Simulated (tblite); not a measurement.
C2H9NSn: relaxed scan

C2H9NSn (SnH2Me(NHMe)), SMILES [H][Sn]([H])([CH3])[NH]C, computed with GFN2-xTB relaxed scan under a harmonic restraint, gas phase (tblite 0.8.0).

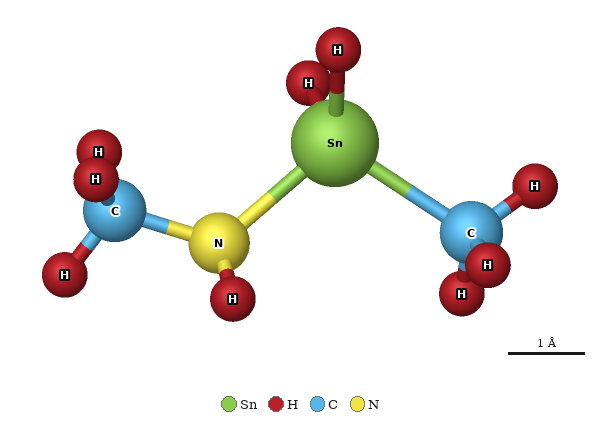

*The structure (ball-and-stick view, seen at a tilt). Sticks mark near contacts.*

Bond lengths as drawn: C–H 1.08 to 1.09 Å, C–N 1.45 Å, C–Sn 2.15 Å, H–N 1.01 Å, H–Sn 1.67 to 1.71 Å and N–Sn 2.03 Å.

**Key numbers**

| quantity | value |
| --- | --- |
| outcome | converged |
| hardware | 1 CPU thread, shared host |
| wall time | 4.5 s |
| peak memory | 0.17 GiB |

**The input**
```
{"job": {"xc": "GFN2-xTB", "basis": "xTB", "coordinate": [["t", [1, 0, 7, 8], 0.16666666666666666], ["t", [1, 0, 7, 9], 0.16666666666666666], ["t", [2, 0, 7, 8], 0.16666666666666666], ["t", [2, 0, 7, 9], 0.16666666666666666], ["t", [3, 0, 7, 8], 0.16666666666666666], ["t", [3, 0, 7, 9], 0.16666666666666666]], "kind": "drive"}, "charge": 0, "multiplicity": 1}
Sn     0.645696     0.647184     0.347315
H      0.758296     0.538456     2.014262
H      2.255544     0.596800    -0.212548
C     -0.441495     2.376949    -0.334167
H     -0.004361     3.280466     0.071742
H     -1.471797     2.307842    -0.004975
H     -0.422686     2.440845    -1.416196
N     -0.493651    -0.954483    -0.141065
C     -0.063901    -2.312079     0.120360
H     -0.879494    -0.902696    -1.075323
H      0.717424    -2.665999    -0.559622
H      0.318393    -2.373176     1.136318
H     -0.922347    -2.979632     0.036181
```

The first line tells a small driver script what to run in tblite; the rest is the geometry in Å.

Launch command:
```bash
OMP_NUM_THREADS=1 python <driver script> task.json out
```

**What the program printed**
```
point  coordinate     E/eV
  0     63.500     -376.46857
  1     78.500     -376.44395
  2     93.500     -376.41744
  3    108.600     -376.39858
  4    123.800     -376.39947
  5    138.900     -376.41850
  6    153.900     -376.44431
  7    168.700     -376.45517
  8    183.600     -376.45475
  9    198.500     -376.43516
 10    213.500     -376.40946
 11    228.600     -376.39754
```

Hardware: one thread of Arm Neoverse N1. The machine was shared with other jobs.
